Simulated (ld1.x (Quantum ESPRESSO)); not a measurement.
# Eu: generating and testing a TM potential, part 2 of 2

Aim: build the potential from the settings below, then test how well it stands in for the atom: other configurations, scattering, ghost states and the plane-wave cutoff that it needs.

ld1.x (Quantum ESPRESSO) 7.5; PBEsol, scalar-relativistic. Earlier steps stand in the parts before.

### 3 Configuration tests

Eu.test.in

```
 &input
   title='Eu', zed=63., rel=1, dft='PBESOL', iswitch=2,
   config='[Xe] 4f7 5d0 6s2 6p0'
 /
 &test
   file_pseudo='Eu.UPF', nconf=8,
   configts(1)='4f7 5s2 5p6 5d0 6s2 6p0',
   configts(2)='4f7 5s2 5p6 5d0 6s1 6p0',
   configts(3)='4f7 5s2 5p6 5d0 6s0 6p0',
   configts(4)='4f6 5s2 5p6 5d0 6s0 6p0',
   configts(5)='4f7 5s2 5p6 5d0 6s1 6p1',
   configts(6)='4f6 5s2 5p6 5d1 6s1 6p0',
   configts(7)='4f7 5s2 5p6 5d0 6s0 6p1',
   configts(8)='4f7 5s1 5p6 5d0 6s2 6p0'
 /
```

Run with:

```bash
$ ld1.x < Eu.test.in > Eu.test.out
```

Eu.test.out, the pseudopotential blocks:

```text
     ---------------------- Testing the pseudopotential ----------------------

     Eu
     scalar relativistic calculation

     atomic number is 63.00   valence charge is 17.00
     dft =PBESOL   lsd =0 sic =0 latt =0  beta=0.20 tr2=1.0E-14
     mesh =1261 r(mesh) = 100.16965 xmin = -7.00 dx = 0.01250

     n l     nl             e AE (Ry)        e PS (Ry)    De AE-PS (Ry)
     4 3     4F   1( 7.00)       -0.20258       -0.20238       -0.00020
     1 0     5S   1( 2.00)       -3.28520       -3.28520        0.00000
     2 1     5P   1( 6.00)       -1.74866       -1.74866        0.00000
     3 2     5D   1( 0.00)       -0.11575       -0.11574       -0.00000
     2 0     6S   1( 2.00)       -0.26760       -0.24238       -0.02522  !
     3 1     6P   1( 0.00)       -0.08668       -0.09193        0.00526  !

     eps = 7.1E-15  iter = 20

     Etot =  -21680.610364 Ry,  -10840.305182 Ha, -294979.731335 eV
     Etotps =  -301.875350 Ry,    -150.937675 Ha,   -4107.223375 eV

     Ekin =     233.510362 Ry,     116.755181 Ha,    3177.070330 eV
     Encl =    -387.049497 Ry,    -193.524748 Ha,   -5266.076677 eV
     Ehrt =     175.888272 Ry,      87.944136 Ha,    2393.081853 eV
     Ecxc =    -143.364818 Ry,     -71.682409 Ha,   -1950.577721 eV
     (Ecc =    -110.589830 Ry,     -55.294915 Ha,   -1504.651286 eV)
     Epseu=    -180.859669 Ry,     -90.429835 Ha,   -2460.721160 eV

     ---------------------- End of pseudopotential test ----------------------

     ---------------------- Testing the pseudopotential ----------------------

     Eu
     scalar relativistic calculation

     atomic number is 63.00   valence charge is 17.00
     dft =PBESOL   lsd =0 sic =0 latt =0  beta=0.20 tr2=1.0E-14
     mesh =1261 r(mesh) = 100.16965 xmin = -7.00 dx = 0.01250

     n l     nl             e AE (Ry)        e PS (Ry)    De AE-PS (Ry)
     4 3     4F   1( 7.00)       -0.65801       -0.64218       -0.01583  !
     1 0     5S   1( 2.00)       -3.74567       -3.72944       -0.01623  !
     2 1     5P   1( 6.00)       -2.20792       -2.19248       -0.01544  !
     3 2     5D   1( 0.00)       -0.52492       -0.52255       -0.00237
     2 0     6S   1( 1.00)       -0.62627       -0.60613       -0.02014  !
     3 1     6P   1( 0.00)       -0.38991       -0.42013        0.03022  !

     eps = 9.0E-15  iter = 13

     Etot =  -21680.166761 Ry,  -10840.083381 Ha, -294973.695806 eV
     Etotps =  -301.455432 Ry,    -150.727716 Ha,   -4101.510092 eV
     dEtot_ae =       0.443603 Ry
     dEtot_ps =       0.419919 Ry,   Delta E=       0.023685 Ry

     Ekin =     233.761640 Ry,     116.880820 Ha,    3180.489138 eV
     Encl =    -379.587772 Ry,    -189.793886 Ha,   -5164.554740 eV
     Ehrt =     168.662640 Ry,      84.331320 Ha,    2294.772118 eV
     Ecxc =    -143.034638 Ry,     -71.517319 Ha,   -1946.085387 eV
     (Ecc =    -110.589830 Ry,     -55.294915 Ha,   -1504.651286 eV)
     Epseu=    -181.257302 Ry,     -90.628651 Ha,   -2466.131221 eV

     ---------------------- End of pseudopotential test ----------------------

     ---------------------- Testing the pseudopotential ----------------------

     Eu
     scalar relativistic calculation

     atomic number is 63.00   valence charge is 17.00
     dft =PBESOL   lsd =0 sic =0 latt =0  beta=0.20 tr2=1.0E-14
     mesh =1261 r(mesh) = 100.16965 xmin = -7.00 dx = 0.01250

     n l     nl             e AE (Ry)        e PS (Ry)    De AE-PS (Ry)
     4 3     4F   1( 7.00)       -1.18888       -1.14796       -0.04092  !
     1 0     5S   1( 2.00)       -4.28282       -4.24095       -0.04187  !
     2 1     5P   1( 6.00)       -2.74066       -2.70226       -0.03840  !
     3 2     5D   1( 0.00)       -0.99657       -0.98894       -0.00764  !
     2 0     6S   1( 0.00)       -1.01370       -1.00865       -0.00505  !
     3 1     6P   1( 0.00)       -0.71589       -0.79585        0.07996  !

     eps = 9.9E-15  iter =  9

     Etot =  -21679.348672 Ry,  -10839.674336 Ha, -294962.565144 eV
     Etotps =  -300.650207 Ry,    -150.325103 Ha,   -4090.554450 eV
     dEtot_ae =       1.261692 Ry
     dEtot_ps =       1.225143 Ry,   Delta E=       0.036548 Ry

     Ekin =     234.020262 Ry,     117.010131 Ha,    3184.007875 eV
     Encl =    -370.988204 Ry,    -185.494102 Ha,   -5047.551649 eV
     Ehrt =     160.796349 Ry,      80.398175 Ha,    2187.745782 eV
     Ecxc =    -142.678023 Ry,     -71.339011 Ha,   -1941.233390 eV
     (Ecc =    -110.589830 Ry,     -55.294915 Ha,   -1504.651286 eV)
     Epseu=    -181.800592 Ry,     -90.900296 Ha,   -2473.523067 eV

     ---------------------- End of pseudopotential test ----------------------

     ---------------------- Testing the pseudopotential ----------------------

     Eu
     scalar relativistic calculation

     atomic number is 63.00   valence charge is 17.00
     dft =PBESOL   lsd =0 sic =0 latt =0  beta=0.20 tr2=1.0E-14
     mesh =1261 r(mesh) = 100.16965 xmin = -7.00 dx = 0.01250

     n l     nl             e AE (Ry)        e PS (Ry)    De AE-PS (Ry)
     4 3     4F   1( 6.00)       -2.43627       -2.40498       -0.03130  !
     1 0     5S   1( 2.00)       -5.36051       -5.31432       -0.04619  !
     2 1     5P   1( 6.00)       -3.74583       -3.69301       -0.05282  !
     3 2     5D   1( 0.00)       -1.80325       -1.76902       -0.03423  !
     2 0     6S   1( 0.00)       -1.62093       -1.57442       -0.04651  !
     3 1     6P   1( 0.00)       -1.23618       -1.34827        0.11209  !

     eps = 3.9E-15  iter = 14

     Etot =  -21677.552238 Ry,  -10838.776119 Ha, -294938.123406 eV
     Etotps =  -298.894245 Ry,    -149.447122 Ha,   -4066.663368 eV
     dEtot_ae =       3.058126 Ry
     dEtot_ps =       2.981105 Ry,   Delta E=       0.077021 Ry

     Ekin =     216.966707 Ry,     108.483353 Ha,    2951.982432 eV
     Encl =    -351.716140 Ry,    -175.858070 Ha,   -4785.341868 eV
     Ehrt =     144.308337 Ry,      72.154169 Ha,    1963.414949 eV
     Ecxc =    -141.002487 Ry,     -70.501243 Ha,   -1918.436565 eV
     (Ecc =    -110.589830 Ry,     -55.294915 Ha,   -1504.651286 eV)
     Epseu=    -167.450662 Ry,     -83.725331 Ha,   -2278.282316 eV

     ---------------------- End of pseudopotential test ----------------------

     ---------------------- Testing the pseudopotential ----------------------

     Eu
     scalar relativistic calculation

     atomic number is 63.00   valence charge is 17.00
     dft =PBESOL   lsd =0 sic =0 latt =0  beta=0.20 tr2=1.0E-14
     mesh =1261 r(mesh) = 100.16965 xmin = -7.00 dx = 0.01250

     n l     nl             e AE (Ry)        e PS (Ry)    De AE-PS (Ry)
     4 3     4F   1( 7.00)       -0.29955       -0.26397       -0.03558  !
     1 0     5S   1( 2.00)       -3.38598       -3.35049       -0.03548  !
     2 1     5P   1( 6.00)       -1.84825       -1.81459       -0.03367  !
     3 2     5D   1( 0.00)       -0.18776       -0.16735       -0.02040  !
     2 0     6S   1( 1.00)       -0.32070       -0.28063       -0.04007  !
     3 1     6P   1( 1.00)       -0.13123       -0.12307       -0.00816  !

     eps = 3.3E-15  iter = 18

     Etot =  -21680.425224 Ry,  -10840.212612 Ha, -294977.212378 eV
     Etotps =  -301.721271 Ry,    -150.860635 Ha,   -4105.127020 eV
     dEtot_ae =       0.185140 Ry
     dEtot_ps =       0.154079 Ry,   Delta E=       0.031061 Ry

     Ekin =     233.613123 Ry,     116.806561 Ha,    3178.468455 eV
     Encl =    -385.985515 Ry,    -192.992758 Ha,   -5251.600470 eV
     Ehrt =     174.847949 Ry,      87.423974 Ha,    2378.927531 eV
     Ecxc =    -143.312276 Ry,     -71.656138 Ha,   -1949.862845 eV
     (Ecc =    -110.589830 Ry,     -55.294915 Ha,   -1504.651286 eV)
     Epseu=    -180.884551 Ry,     -90.442275 Ha,   -2461.059691 eV

     ---------------------- End of pseudopotential test ----------------------

     ---------------------- Testing the pseudopotential ----------------------

     Eu
     scalar relativistic calculation

     atomic number is 63.00   valence charge is 17.00
     dft =PBESOL   lsd =0 sic =0 latt =0  beta=0.20 tr2=1.0E-14
     mesh =1261 r(mesh) = 100.16965 xmin = -7.00 dx = 0.01250

     n l     nl             e AE (Ry)        e PS (Ry)    De AE-PS (Ry)
     4 3     4F   1( 6.00)       -1.07952       -1.10490        0.02538  !
     1 0     5S   1( 2.00)       -4.00881       -4.01061        0.00180
     2 1     5P   1( 6.00)       -2.42019       -2.40830       -0.01189  !
     3 2     5D   1( 1.00)       -0.62397       -0.61315       -0.01082  !
     2 0     6S   1( 1.00)       -0.67389       -0.63868       -0.03521  !
     3 1     6P   1( 0.00)       -0.41652       -0.45139        0.03487  !

     eps = 8.2E-15  iter = 15

     Etot =  -21679.876025 Ry,  -10839.938012 Ha, -294969.740138 eV
     Etotps =  -301.158166 Ry,    -150.579083 Ha,   -4097.465586 eV
     dEtot_ae =       0.734339 Ry
     dEtot_ps =       0.717184 Ry,   Delta E=       0.017155 Ry

     Ekin =     217.720041 Ry,     108.860020 Ha,    2962.232061 eV
     Encl =    -374.020859 Ry,    -187.010430 Ha,   -5088.813030 eV
     Ehrt =     163.672576 Ry,      81.836288 Ha,    2226.878848 eV
     Ecxc =    -142.017483 Ry,     -71.008742 Ha,   -1932.246296 eV
     (Ecc =    -110.589830 Ry,     -55.294915 Ha,   -1504.651286 eV)
     Epseu=    -166.512441 Ry,     -83.256220 Ha,   -2265.517169 eV

     ---------------------- End of pseudopotential test ----------------------

     ---------------------- Testing the pseudopotential ----------------------

     Eu
     scalar relativistic calculation

     atomic number is 63.00   valence charge is 17.00
     dft =PBESOL   lsd =0 sic =0 latt =0  beta=0.20 tr2=1.0E-14
     mesh =1261 r(mesh) = 100.16965 xmin = -7.00 dx = 0.01250

     n l     nl             e AE (Ry)        e PS (Ry)    De AE-PS (Ry)
     4 3     4F   1( 7.00)       -0.74969       -0.68774       -0.06194  !
     1 0     5S   1( 2.00)       -3.84108       -3.77941       -0.06167  !
     2 1     5P   1( 6.00)       -2.30110       -2.24335       -0.05775  !
     3 2     5D   1( 0.00)       -0.59354       -0.56366       -0.02988  !
     2 0     6S   1( 0.00)       -0.67546       -0.63518       -0.04028  !
     3 1     6P   1( 1.00)       -0.44048       -0.44661        0.00614  !

     eps = 5.9E-15  iter = 13

     Etot =  -21679.931251 Ry,  -10839.965626 Ha, -294970.491534 eV
     Etotps =  -301.268136 Ry,    -150.634068 Ha,   -4098.961800 eV
     dEtot_ae =       0.679113 Ry
     dEtot_ps =       0.607215 Ry,   Delta E=       0.071898 Ry

     Ekin =     233.796106 Ry,     116.898053 Ha,    3180.958071 eV
     Encl =    -378.790401 Ry,    -189.395200 Ha,   -5153.705947 eV
     Ehrt =     167.903418 Ry,      83.951709 Ha,    2284.442375 eV
     Ecxc =    -143.005919 Ry,     -71.502959 Ha,   -1945.694643 eV
     (Ecc =    -110.589830 Ry,     -55.294915 Ha,   -1504.651286 eV)
     Epseu=    -181.171340 Ry,     -90.585670 Ha,   -2464.961656 eV

     ---------------------- End of pseudopotential test ----------------------

     ---------------------- Testing the pseudopotential ----------------------

     Eu
     scalar relativistic calculation

     atomic number is 63.00   valence charge is 17.00
     dft =PBESOL   lsd =0 sic =0 latt =0  beta=0.20 tr2=1.0E-14
     mesh =1261 r(mesh) = 100.16965 xmin = -7.00 dx = 0.01250

     n l     nl             e AE (Ry)        e PS (Ry)    De AE-PS (Ry)
     4 3     4F   1( 7.00)       -1.07402       -1.09540        0.02138  !
     1 0     5S   1( 1.00)       -4.13126       -4.14601        0.01475  !
     2 1     5P   1( 6.00)       -2.55083       -2.56449        0.01366  !
     3 2     5D   1( 0.00)       -0.73370       -0.73979        0.00609  !
     2 0     6S   1( 2.00)       -0.74326       -0.69875       -0.04451  !
     3 1     6P   1( 0.00)       -0.46497       -0.49603        0.03106  !

     eps = 8.4E-15  iter = 18

     Etot =  -21676.916253 Ry,  -10838.458127 Ha, -294929.470393 eV
     Etotps =  -298.171504 Ry,    -149.085752 Ha,   -4056.829986 eV
     dEtot_ae =       3.694111 Ry
     dEtot_ps =       3.703846 Ry,   Delta E=      -0.009735 Ry

     Ekin =     240.708670 Ry,     120.354335 Ha,    3275.008292 eV
     Encl =    -371.504183 Ry,    -185.752092 Ha,   -5054.571913 eV
     Ehrt =     162.273338 Ry,      81.136669 Ha,    2207.841235 eV
     Ecxc =    -142.501226 Ry,     -71.250613 Ha,   -1938.827951 eV
     (Ecc =    -110.589830 Ry,     -55.294915 Ha,   -1504.651286 eV)
     Epseu=    -187.148102 Ry,     -93.574051 Ha,   -2546.279649 eV

     ---------------------- End of pseudopotential test ----------------------
```

Energies count from the reference configuration 4f7 5s2 5p6 5d0 6s2 6p0; the error is all-electron less pseudo.

| valence configuration | charge | ΔE all-electron (eV) | error AE − PS (meV) |
| --- | --- | --- | --- |
| 4f7 5s2 5p6 5d0 6s1 6p0 | +1 | 6.036 | +322 |
| 4f7 5s2 5p6 5d0 6s0 6p0 | +2 | 17.166 | +497 |
| 4f6 5s2 5p6 5d0 6s0 6p0 | +3 | 41.608 | +1048 |
| 4f7 5s2 5p6 5d0 6s1 6p1 | 0 | 2.519 | +423 |
| 4f6 5s2 5p6 5d1 6s1 6p0 | +1 | 9.991 | +233 |
| 4f7 5s2 5p6 5d0 6s0 6p1 | +1 | 9.240 | +978 |
| 4f7 5s1 5p6 5d0 6s2 6p0 | +1 | 50.261 | -132 |

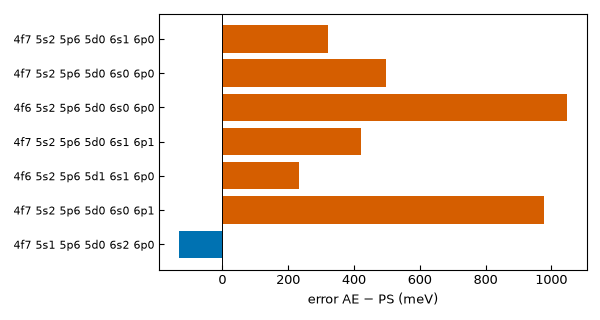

Error of the potential in each test configuration.

### 4 Logarithmic derivatives

Taken from the files of the generation run. The phase is arctan(r·u′/u) with u = r·R, unwrapped, with energies in Ry. A pole is an energy at which the radial function vanishes at the test radius. The pseudo phase is shifted by a multiple of π to meet the all-electron one at the reference energy. Levels narrower than the energy grid can be missing from the poles. The last column is the largest difference on the grid between −1 and +1 Ry.

```tsv
channel	radius (bohr)	reference (Ry)	poles AE	poles PS	window around the reference with phases within 0.05 rad (Ry)	largest difference near zero (rad)
s	2.40	-3.29	-2.97	-2.96	below -0.5	0.405
p	2.40	-1.75	-1.09	-1.11, 4.96	below 0.5	0.105
d	2.40	-0.12	1.76	1.74	below 4.4	0.002
f	2.40	-0.20	-0.09	-0.09	below 1.3	0.028
```

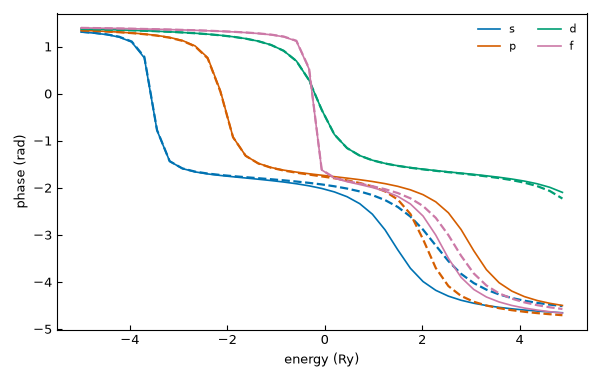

Phases by channel: all-electron solid, pseudo dashed.

### 5 Cutoff and ghost test in a Bessel basis

A separate test, outside the generator: the pseudo-atom's Hamiltonian at the reference potential is diagonalised in spherical Bessel functions j_l(qr) that vanish at 20 bohr, with q² up to the cutoff.

All-electron valence levels (Ry): 5s -3.2852, 6s -0.2676, 5p -1.7487, 6p -0.0867, 4f -0.2026, 5d -0.1158. The lowest levels of each channel (Ry) by cutoff; the last column sums, over occupied levels, occupation times the distance from the level at 400 Ry. A positive value at high cutoff is not a bound level.

| cutoff (Ry) | s #1 | s #2 | p #1 | p #2 | f #1 | d #1 | Σ f·Δε (mRy) |
| --- | --- | --- | --- | --- | --- | --- | --- |
| 8 | -3.1196 | -0.2051 | -1.6957 | -0.0830 | 0.0941 | -0.0874 | 2797.8 |
| 25 | -3.2798 | -0.2412 | -1.7480 | -0.0919 | 0.0941 | -0.1157 | 2091.4 |
| 50 | -3.2851 | -0.2423 | -1.7487 | -0.0919 | 0.0941 | -0.1158 | 2074.3 |
| 100 | -3.2853 | -0.2424 | -1.7487 | -0.0919 | 0.0941 | -0.1158 | 2073.7 |
| 180 | -3.2853 | -0.2424 | -1.7487 | -0.0919 | 0.0940 | -0.1158 | 2073.1 |
| 400 | -3.2853 | -0.2424 | -1.7487 | -0.0919 | -0.2022 | -0.1158 | 0.0 |

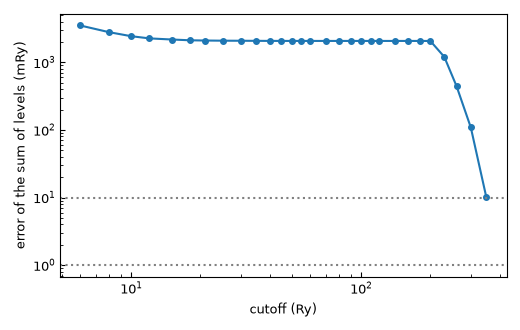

Occupation-weighted error of the valence levels against the cutoff; the dotted lines mark 10 and 1 mRy.

The sum stays within 10 mRy only somewhere over 300 Ry and within 1 mRy only somewhere over 300 Ry. The sum leaves out empty levels, which can need more. Ghost test: no level below the all-electron spectrum of its channel (s, p, f, d tested).

### 6 Summary of results

What follows sums up all 2 parts.

| quantity | value |
| --- | --- |
| cutoffs for 10 and 1 mRy, occupied levels | over 300 Ry and over 300 Ry |
| bound ghosts | none found |
| largest miss of a reference level | 343 meV (6s) |
| largest test error (AE − PS) | +1048 meV, for 4f6 5s2 5p6 5d0 6s0 6p0 |
| largest phase difference near zero energy, channels read | 0.405 rad |

What this shows: Already in the reference configuration the 6s level is off by 343 meV; it has no partial wave or projector of its own. The worst unpolarised test, 4f6 5s2 5p6 5d0 6s0 6p0, is off by 1048 meV on 41.6 eV; by total energies transferability rates as poor. It counts as very hard, with over 300 Ry needed at the looser tolerance. The slowest occupied level is 4f: taken alone it needs over 300 Ry to come within 1 mRy, against 40 Ry for 5s. The Bessel-basis test finds no level below the valence levels. Of the channels read, s scatters worst near zero energy, by up to 0.41 rad. All of this concerns the isolated atom, not yet a solid.

The calculation behind this took 2.4 s (wall time) on one thread (processor not recorded).
